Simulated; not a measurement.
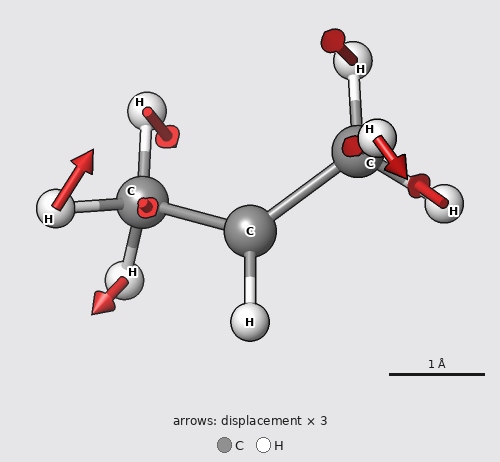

This is a relaxation of C3H7 (charge +1). The starting structure is drawn; red arrows show the displacements, 3 times their true length. The two geometries are superimposed by the best rigid fit.

The picture is a ball-and-stick view, seen at a tilt.

The start comes from GFN2-xTB.

Method: RKS PBE0-D4/def2-TZVP. Settings: force threshold 0.005 eV/Å; at most 150 steps.

Q: What did the optimiser do to the structure, and how much energy did it gain?

A: The largest move after the best rigid fit is that of an H atom, 0.27 Å. By element the largest moves are H 0.27 Å, C 0.11 Å. Among the contacts that change: C–H 1.102 → 1.119 Å, C–H 1.100 → 1.095 Å. Among the angles between lasting bonds that change: C–C–H 109.1° → 100.7°, H–C–H 111.2° → 114.5°, C–C–H 110.1° → 113.3°. Over 11 accepted moves (15 points after the start) the energy falls by 0.025 eV. The largest force component goes from 0.45 to 0.0033 eV/Å. The line search rejected the trial steps at points 8, 10, 12, 14 of the run, counted from 0. The run took of the order of 50 core-seconds on a shared host.
